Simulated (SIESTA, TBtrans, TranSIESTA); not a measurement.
# Transport through 11 atomic layers of AlAs(001), As-terminated, between Pd(100) leads (relaxed at zero bias, lead layers held), part 2 of 4

Aim: how much does the transmission of 11 atomic layers of AlAs(001), As-terminated, between Pd(100) leads (relaxed at zero bias, lead layers held) hang on the level of theory, and what does each level cost? The current runs along the third cell vector; the first and last atoms are layers of the leads.

SIESTA 5.4.2, TranSIESTA 5.4.2 and TBtrans 5.4.2; PBE, numerical atomic orbitals (DZP), PseudoDojo norm-conserving files converted to PSML; other levels are named step by step (the session's first sound run).

So far. Step 2 (Relaxation with the leads held): The path lists 5 of the run's 6 geometries; the energy of the last one is missing from the table. From the first geometry to the last the energy changes by -0.293 eV. Step 3 (Bulk run of the lead): SIESTA lists orbital radii in bohr. The longest on the lead's atoms, 7.50 bohr, is 3.97 Å, so two such orbitals overlap up to 7.94 Å; the nearest atoms of layers two apart are 10.05 Å apart.

In doubt: a PseudoDojo file used here is known to give poor structures and forces, which bears on pressures, cells, forces and phonons.

### 4. Self-consistent junction, 0 V

This step: PBE, numerical atomic orbitals (DZP), PseudoDojo norm-conserving files converted to PSML; open system by non-equilibrium Green functions (TranSIESTA 5.4.2).

System of this step: 11 atomic layers of AlAs(001), As-terminated, between Pd(100) leads as built, then relaxed. The cell holds 37 atoms: 26 Pd, 6 As and 5 Al. Its edges and angles: a = 3.940 Å, b = 3.940 Å, c = 41.895 Å, α = 90.0°, β = 90.0°, γ = 90.0°. Regions: left electrode layer, 8 atoms (8 Pd); scattering region, 21 atoms (10 Pd, 6 As and 5 Al); right electrode layer, 8 atoms (8 Pd). The structure's axis is c.

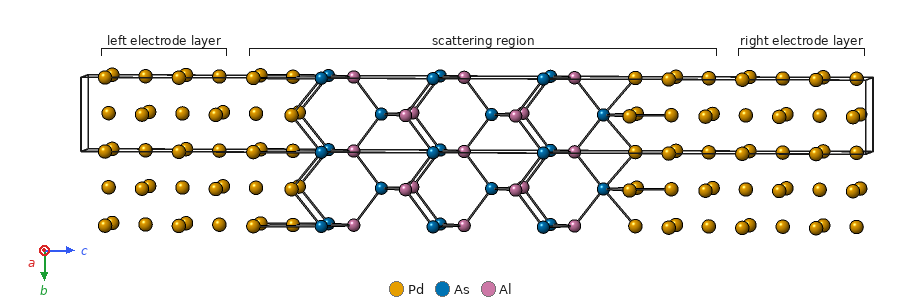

The cell of this step (palladium orange, arsenic blue, aluminium pink). 1×2×1 cells are drawn. Some periodic images of atoms are drawn too.

The scattering region is made self-consistent with the leads attached; the density comes from a contour in the complex plane, and the charge is free to flow in or out.

DEV.fdf

```
SystemLabel DEV
NumberOfAtoms 37
NumberOfSpecies 3
%block ChemicalSpeciesLabel
  1 46 Pd
  2 33 As
  3 13 Al
%endblock ChemicalSpeciesLabel
LatticeConstant 1.0 Ang
%block LatticeVectors
  3.940000 0.000000 0.000000
  0.000000 3.940000 0.000000
  0.000000 0.000000 41.895242
%endblock LatticeVectors
AtomicCoordinatesFormat Ang
%block AtomicCoordinatesAndAtomicSpecies
  0.000000 0.000000 0.985000 1
  1.970000 1.970000 0.985000 1
  1.970000 0.000000 2.955000 1
  0.000000 1.970000 2.955000 1
  0.000000 0.000000 4.925000 1
  1.970000 1.970000 4.925000 1
  1.970000 0.000000 6.895000 1
  0.000000 1.970000 6.895000 1
  0.000000 0.000000 8.899337 1
  1.970000 1.970000 8.850899 1
  1.970000 0.000000 10.825568 1
  -0.000000 1.970000 10.942264 1
  -0.000000 0.000000 12.528782 2
  1.970000 0.000000 14.068133 3
  1.970000 1.970000 15.544721 2
  -0.000000 1.970000 17.024191 3
  -0.000000 0.000000 18.494667 2
  1.970000 -0.000000 19.962789 3
  1.970000 1.970000 21.431309 2
  0.000000 1.970000 22.901287 3
  -0.000000 -0.000000 24.380997 2
  1.970000 -0.000000 25.857329 3
  1.970000 1.970000 27.397782 2
  1.970000 -0.000000 29.101665 1
  -0.000000 1.970000 28.984035 1
  -0.000000 0.000000 31.075686 1
  1.970000 1.970000 31.026724 1
  1.970000 0.000000 33.021665 1
  -0.000000 1.970000 33.035964 1
  0.000000 0.000000 35.000242 1
  1.970000 1.970000 35.000242 1
  1.970000 0.000000 36.970242 1
  0.000000 1.970000 36.970242 1
  0.000000 0.000000 38.940242 1
  1.970000 1.970000 38.940242 1
  1.970000 0.000000 40.910242 1
  0.000000 1.970000 40.910242 1
%endblock AtomicCoordinatesAndAtomicSpecies
XC.Functional GGA
XC.Authors PBE
PAO.BasisSize DZP
PAO.EnergyShift 0.01 Ry
PAO.SplitNorm 0.15
Mesh.Cutoff 300 Ry
ElectronicTemperature 300 K
Spin non-polarized
MaxSCFIterations 200
SCF.MustConverge true
SCF.DM.Tolerance 0.002
SCF.H.Tolerance 0.03 eV
TS.SCF.DM.Tolerance 0.0001
TS.SCF.H.Tolerance 2.205e-04 Ry
SCF.Mixer.Method Pulay
SCF.Mixer.Weight 0.05
SCF.Mixer.History 10
WriteMullikenPop 1
%block kgrid.MonkhorstPack
  8 0 0 0.0
  0 8 0 0.0
  0 0 2 0.0
%endblock kgrid.MonkhorstPack
%block TS.Elecs
  Left
  Right
%endblock TS.Elecs
%block TS.Elec.Left
  HS ELEC.TSHS
  DM-init bulk
  chemical-potential Left
  semi-inf-direction -A3
  electrode-position 1
  bulk true
  Eta 0.0001 eV
  Out-of-core false
  tbt.Out-of-core false
%endblock TS.Elec.Left
%block TS.Elec.Right
  HS ELEC.TSHS
  DM-init bulk
  chemical-potential Right
  semi-inf-direction +A3
  electrode-position end -1
  bulk true
  Eta 0.0001 eV
  Out-of-core false
  tbt.Out-of-core false
%endblock TS.Elec.Right
%block TS.ChemPots
  Left
  Right
%endblock TS.ChemPots
%block TS.ChemPot.Left
  mu V/2
  contour.eq
    begin
      C-Left
      T-Left
    end
%endblock TS.ChemPot.Left
%block TS.Contour.C-Left
  part circle
  from -110.0 eV + V/2 to -10 kT + V/2
  points 40
  method g-legendre
%endblock TS.Contour.C-Left
%block TS.Contour.T-Left
  part tail
  from prev to inf
  points 10
  method g-fermi
%endblock TS.Contour.T-Left
%block TS.ChemPot.Right
  mu -V/2
  contour.eq
    begin
      C-Right
      T-Right
    end
%endblock TS.ChemPot.Right
%block TS.Contour.C-Right
  part circle
  from -110.0 eV - V/2 to -10 kT - V/2
  points 40
  method g-legendre
%endblock TS.Contour.C-Right
%block TS.Contour.T-Right
  part tail
  from prev to inf
  points 10
  method g-fermi
%endblock TS.Contour.T-Right
TS.Elecs.Neglect.Principal true
TS.Contours.Eq.Pole 2.5 eV
%block TS.Contours.nEq
  neq
%endblock TS.Contours.nEq
%block TS.Contour.nEq.neq
  part line
  from -|V|/2 - 5 kT to |V|/2 + 5 kT
  delta 0.02 eV
  method mid-rule
%endblock TS.Contour.nEq.neq
Diag.ParallelOverK true
SaveElectrostaticPotential true
DM.UseSaveDM true
SolutionMethod transiesta
TS.Voltage 0 eV
TS.SCF.dQ.Converge false
TS.Contours.nEq.Eta 0.005 eV
```

Launch:

```sh
> OMP_NUM_THREADS=1 mpirun -n 4 siesta DEV.fdf > dzp.scf0.out
```

Log:

```text
[set-up: chosen lines alone; mixer, timer, moment and ruler lines and repeats of a warning are left out throughout]
                           *  WELCOME TO SIESTA  *
reinit: Reading from file DEV.fdf
reinit: System Label: DEV
Semicore shell(s) with  8 electrons included in the valence for Pd
Semicore shell(s) with 10 electrons included in the valence for As
# WARNING: This information might be incomplete!
siesta: System type = bulk
initatomlists: Number of atoms, orbitals, and projectors:     37   667   666
redata: Spin configuration                          = none
redata: Mesh Cutoff                                 =   300.0000 Ry
redata: Max. number of SCF Iter                     =      200
Total number of electrons:   573.000000
siesta: k-grid: Number of k-points = 77
Electrode: Left has very few k-points in the semi-infinite direction, at least 20 is recommended.
ts: Voltage                                         =    0.0000 Volts
ts: Electronic temperature                          =  300.000000 K
ts: Solution method                                 =    BTD
ts:           >> Electrodes <<
ts: >> Left
ts:   Semi-infinite direction for electrode         = negative wrt. E3
ts:   Chemical shift                                =    0.000000 eV
ts:   Electronic temperature                        =  300.000000 K
ts:   Bulk H, S in electrode region                 =    T
ts: >> Right
ts:   Semi-infinite direction for electrode         = positive wrt. E3
ts:   Chemical shift                                =    0.000000 eV
ts:   Electronic temperature                        =  300.000000 K
ts:   Bulk H, S in electrode region                 =    T
ts:            >> Residual contour <<
ts:    Number of poles                              =   16
ts:          >> Equilibrium contour <<
 Left principal cell is perfect!
 Right principal cell is perfect!
Attempting to read DM, EDM from TSDE file... Failed...
Attempting to read DM from file... Failed...
transiesta: Initialization run using siesta
InitMesh: MESH = 48 x 48 x 450 = 1036800
InitMesh: Mesh cutoff (required, used) =   300.000   318.858 Ry
[...]
iscf     Eharris(eV)        E_KS(eV)     FreeEng(eV)     dDmax    Ef(eV) dHmax(eV)
   scf:    1  -113094.344307  -113373.665099  -113373.783414  1.323629 -4.783622110.996719
   scf:    2   -77363.156443  -102003.640260  -102003.726322  0.747470 -6.091605**********
   scf:    3  -112680.311090  -113371.029407  -113371.144936  0.747786 -4.635786 71.437739
   scf:    4  -113461.854603  -113448.914011  -113449.033722  0.112497 -4.920821 39.976293
   scf:    5  -113349.532665  -113419.711091  -113419.831686  0.044363 -4.934904 70.190372
   scf:    6  -113447.696965  -113447.125066  -113447.245600  0.037031 -4.991541 48.104297
   scf:    7  -113462.969291  -113458.144254  -113458.266922  0.033837 -5.112540 19.339421
   scf:    8  -113457.905966  -113458.366948  -113458.491882  0.030654 -5.245325 22.272044
   scf:    9  -113461.002671  -113461.400643  -113461.527841  0.055935 -5.553904  4.662155
   scf:   10  -113461.454449  -113461.477524  -113461.604869  0.005870 -5.555512  2.541476
   scf:   11  -113461.521710  -113461.630775  -113461.758632  0.008640 -5.580707  2.542771
   scf:   12  -113461.642034  -113461.696338  -113461.825151  0.015192 -5.658455  3.001844
   scf:   13  -113461.739110  -113461.751498  -113461.880574  0.008088 -5.696990  0.405228
   scf:   14  -113461.762148  -113461.758135  -113461.887460  0.002751 -5.687994  0.434874
   scf:   15  -113461.762665  -113461.760637  -113461.890356  0.001430 -5.684599  0.335994
   scf:   16  -113461.762036  -113461.762146  -113461.892781  0.003275 -5.677837  0.509398
   scf:   17  -113461.762994  -113461.762669  -113461.893705  0.001182 -5.679765  0.377063
   scf:   18  -113461.762550  -113461.762850  -113461.894487  0.002052 -5.689184  0.161145
   scf:   19  -113461.762063  -113461.762726  -113461.894554  0.000608 -5.689939  0.133361
   scf:   20  -113461.762814  -113461.762831  -113461.894672  0.000132 -5.689731  0.045272
   scf:   21  -113461.762744  -113461.762810  -113461.894690  0.000246 -5.690888  0.040441
   scf:   22  -113461.762874  -113461.762858  -113461.894765  0.000353 -5.690165  0.031745
   scf:   23  -113461.762857  -113461.762866  -113461.894806  0.000213 -5.690782  0.028539
SCF Convergence by DM+H criterion
max |DM_out - DM_in|         :     0.0002128778
max |H_out - H_in|      (eV) :     0.0285389294
SCF cycle converged after 23 iterations
[...]
*  WELCOME TO TRANSIESTA  *
[...]
transiesta: Initializing bulk DM in electrodes.
[...]
transiesta: Charge distribution, target =    573.00000
Total charge                  [Q]  :    572.99291
Device                        [D]  :    283.84169
Left                          [E1] :   142.80365
Left                 / device [C1] :     1.15460
Right                         [E2] :   142.80365
Right                / device [C2] :     1.19297
Other                         [O]  :      1.19635
Excess charge                [dQ]  : -7.09244E-03
ts-q:         D        E1        C1        E2        C2         dQ
[... further lines left out ...]
ts-q:     0.052   142.804    -0.084   142.804    -0.054 -0.286E+03
ts-scf:   10    37132.630596    37132.606401    37132.606401  0.000878 -5.690782 69.617506
ts-q:     0.052   142.804    -0.084   142.804    -0.054 -0.286E+03
ts-scf:   11    37132.608289    37132.585543    37132.585543  0.000839 -5.690782 66.384711
ts-q:     0.052   142.804    -0.084   142.804    -0.054 -0.286E+03
ts-scf:   12    37132.585153    37132.559720    37132.559720  0.000878 -5.690782 63.689919
ts-q:     0.052   142.804    -0.084   142.804    -0.054 -0.286E+03
ts-scf:   13    37132.562191    37132.555173    37132.555173  0.000745 -5.690782 59.661553
ts-q:     0.051   142.804    -0.083   142.804    -0.054 -0.286E+03
ts-scf:   14    37132.621283    37133.392850    37133.392850  0.024833 -5.690782 82.699049
ts-q:     0.052   142.804    -0.085   142.804    -0.054 -0.286E+03
ts-scf:   15    37133.372704    37132.132858    37132.132858  0.039685 -5.690782  0.424872
ts-q:     0.052   142.804    -0.085   142.804    -0.054 -0.286E+03
ts-scf:   16    37132.132916    37132.133179    37132.133179  0.000012 -5.690782  0.398395
ts-q:     0.052   142.804    -0.085   142.804    -0.054 -0.286E+03
ts-scf:   17    37132.133165    37132.133321    37132.133321  0.000005 -5.690782  0.378787
ts-q:     0.052   142.804    -0.085   142.804    -0.054 -0.286E+03
ts-scf:   18    37132.133291    37132.133464    37132.133464  0.000005 -5.690782  0.359628
ts-q:     0.052   142.804    -0.085   142.804    -0.054 -0.286E+03
ts-scf:   19    37132.133443    37132.133596    37132.133596  0.000005 -5.690782  0.341676
ts-q:     0.052   142.804    -0.085   142.804    -0.054 -0.286E+03
ts-scf:   20    37132.133575    37132.133722    37132.133722  0.000005 -5.690782  0.324581
ts-q:     0.052   142.804    -0.085   142.804    -0.054 -0.286E+03
ts-scf:   21    37132.133331    37132.136117    37132.136117  0.000090 -5.690782  0.000129
SCF Convergence by DM+H criterion
max |DM_out - DM_in|         :     0.0000897184
max |H_out - H_in|      (eV) :     0.0001285112
     Q(TS) - Q(dev)          :  -286.2828091824
SCF cycle converged after 21 iterations
[...]
siesta: E_KS(eV) =            57418.6327
[...]
Max 9563.479911    constrained
[...]
Max 9563.479911    constrained
[...]
transiesta: Charge distribution, target =    573.00000
Total charge                  [Q]  :    286.71719
Device                        [D]  :      0.05183
Left                          [E1] :   142.80365
Left                 / device [C1] :    -0.08473
Right                         [E2] :   142.80365
Right                / device [C2] :    -0.05356
Other                         [O]  :      1.19635
Excess charge                [dQ]  : -2.86283E+02
[...]
siesta: Final energy (eV):
siesta:  Band Struct. = -242643.679202
siesta:       Kinetic =   19740.743083
siesta:       Hartree = -824754.761373
siesta:         Edftu =       0.000000
siesta:       Eso     =       0.000000
siesta:    Ext. field =       0.000000
siesta:         Exch. =  -12145.394252
siesta:         Corr. =    -654.855354
siesta:     Bulk bias =       0.000000
siesta:   Exch.-corr. =  -12800.249606
siesta:  Ion-electron =  649175.636605
siesta:       Ion-ion =  226057.264022
siesta:       Ekinion =       0.000000
siesta: D3 dispersion =       0.000000
siesta:         Total =   57418.632731
ts:         E-dN  =       0.000000
ts:     Band Stru =     154.123884
ts:       Kinetic =       1.090944
ts:      Ion-elec =  648628.792129
ts:         Total =   37132.136117
siesta:         Fermi =      -5.690782
[...]
WARNING: BASIS_ENTHALPY and BASIS_HARRIS_ENTHALPY files are deprecated. They will be removed in future releases.
[...]
Job completed
Job completed
```

Run time: 35 min. Hardware: 4 MPI ranks of Arm Neoverse V2, shared host; peak memory 1.8 GiB.

The run finished; it serves as a test, and its numbers are not taken as the result.

The cycle met its tolerances with 286 electrons missing, so this case is not a sound solution and its transmission is not used. The charge balance is the check that shows it.

### 5. The junction at zero bias, case periodic cell

This step: PBE, numerical atomic orbitals (DZP), PseudoDojo norm-conserving files converted to PSML; periodic run of the junction (SIESTA 5.4.2).

Changed here: periodic cell. A periodic run needs no contour and no self-energies in its cycle; at zero bias it agrees with the open one where the leads screen well.

Edit DEV.fdf of step 4 so:

```diff
@@ -64,6 +64,4 @@
 SCF.MustConverge true
-SCF.DM.Tolerance 0.002
-SCF.H.Tolerance 0.03 eV
-TS.SCF.DM.Tolerance 0.0001
-TS.SCF.H.Tolerance 2.205e-04 Ry
+SCF.DM.Tolerance 0.0001
+SCF.H.Tolerance 0.001 eV
 SCF.Mixer.Method Pulay
@@ -161,5 +159,3 @@
 DM.UseSaveDM true
-SolutionMethod transiesta
-TS.Voltage 0 eV
-TS.SCF.dQ.Converge false
-TS.Contours.nEq.Eta 0.005 eV
+SolutionMethod diagon
+TS.HS.Save true
```

Launch:

```sh
> OMP_NUM_THREADS=1 mpirun -n 4 siesta DEV.fdf > periodic.scf0.out
```

Log:

```text
[...]
initatomlists: Number of atoms, orbitals, and projectors:     37   667   666
siesta: k-grid: Number of k-points = 77
Attempting to read DM from file... Failed...
InitMesh: MESH = 48 x 48 x 450 = 1036800
[...]
iscf     Eharris(eV)        E_KS(eV)     FreeEng(eV)     dDmax    Ef(eV) dHmax(eV)
[...]
scf:   32  -113461.762918  -113461.762920  -113461.894895  0.000018 -4.876827  0.001482
   scf:   33  -113461.762917  -113461.762919  -113461.894896  0.000010 -4.876817  0.001081
   scf:   34  -113461.762920  -113461.762919  -113461.894896  0.000014 -4.876823  0.001591
   scf:   35  -113461.762917  -113461.762918  -113461.894896  0.000005 -4.876820  0.000407
[...]
SCF Convergence by DM+H criterion
max |DM_out - DM_in|         :     0.0000049860
max |H_out - H_in|      (eV) :     0.0004071587
SCF cycle converged after 35 iterations
siesta:         Total = -113461.762918
siesta:         Fermi =      -4.876820
Job completed
```

Run time: 13 min. Hardware: 4 MPI ranks; peak memory 1.8 GiB.

Counted from each run's Fermi level, the end layer's on-site energies lie 0.012 eV from those of the bulk electrode, a small step on average.

(Part 2 of 4 ends here.)

[Logs are printed without paths, hosts, clocks, repeated set-up lines and the standing remarks that a program may print on its own settings, such as how far it seeks lower states.]

[Hosts, paths, dates, database ids (printed as entryN), source tags and the programs' standing remarks are cut or masked in the printed files.]

[The hand estimate by Mott's formula is printed only where it lies within 25 % of the full integral.]
